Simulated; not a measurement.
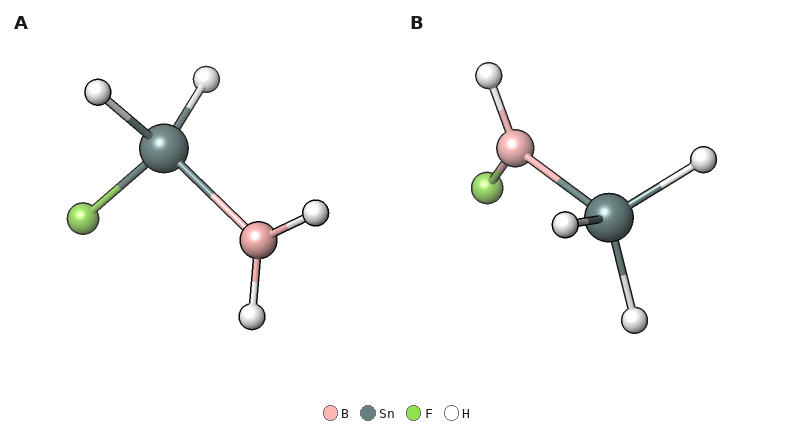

2 stationary structures of one formula. Geometries: PBE0-D4/def2-TZVP. Electronic energies: RHF-CCSD(T) (frozen core)/def2-TZVPP, without zero-point energy. No frequency run is at hand to confirm each as a minimum.

### Are they conformers, stereoisomers or constitutional isomers?

They are constitutional isomers of BFH4Sn: A `[BH2][SnH2][F]`, B `F[BH][SnH3]`.

### Which structure is the most stable?

B is lowest (Cs); A lies 21.1 kcal/mol above it (Cs).

Timing: of two timed runs behind this (CCSD(T)/def2-TZVPP; inputs of 7 atoms), the shorter took 55 s of wall time and the longer 57 s, on 2 threads of Arm Neoverse V2. The hosts were shared with other jobs. The program was a development build.
